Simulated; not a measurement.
# The band structure of 1T-ZrS₂ monolayer

1T-ZrS₂ monolayer; a = 3.686 Å in the plane. These bands were taken from an r²SCAN calculation by the program (a plane-wave cutoff of 500 eV and 18 × 18 × 1 k-points). Zero is the top of the valence band.

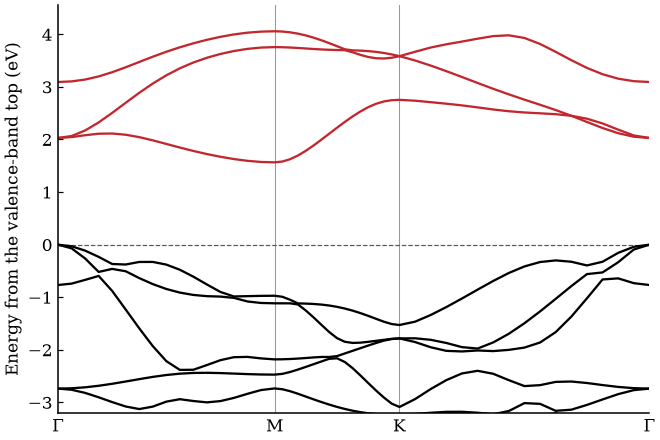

On the lines shown, the highest filled state is at Γ, the lowest empty one at M. That makes an indirect gap of 1.56 eV. Vertical transitions start at 2.03 eV, at Γ.

| point | highest filled (eV) | lowest empty (eV) | difference (eV) |
| --- | --- | --- | --- |
| Γ | 0.00 | 2.03 | 2.03 |
| M | −0.97 | 1.56 | 2.54 |
| K | −1.53 | 2.75 | 4.28 |

Run time: 20 s on 4 threads of Arm Neoverse V2, shared host (SCF, bands and DOS, r2SCAN-D4, ZrS2, 3 atoms, k-mesh 18×18×1, cutoff 500 eV).
